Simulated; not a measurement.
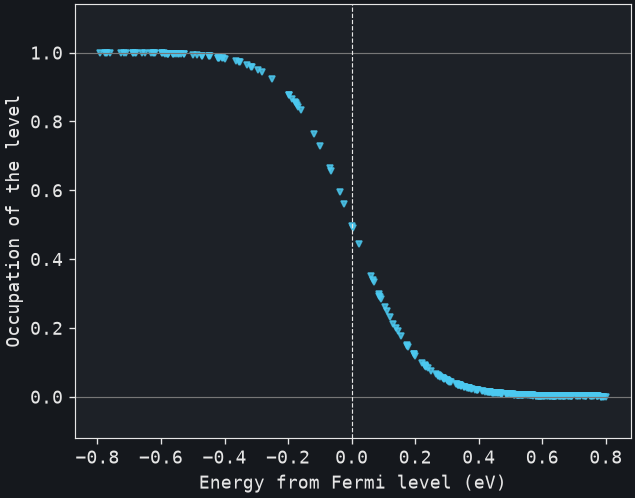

Occupations of the one-electron levels of the k mesh against their energy, from a run on CeMn₂Si₂, space group I4/mmm (No. 139), 5 atoms in the cell, with the program.

### Which smearing scheme was used (Fermi-Dirac, Gaussian, Methfessel-Paxton or cold), and about what width?

Fermi-Dirac smearing with a width of 0.1 eV. The occupations stay between 0 and 1 and have long exponential tails; the slope at the Fermi level is 1/(4 × width).

Cost: the run behind this (5 atoms in its input) needed 66 s of wall time on one thread of Arm Neoverse V1, with a peak memory of 0.44 GiB. The host was shared with other jobs. The program was a development build.
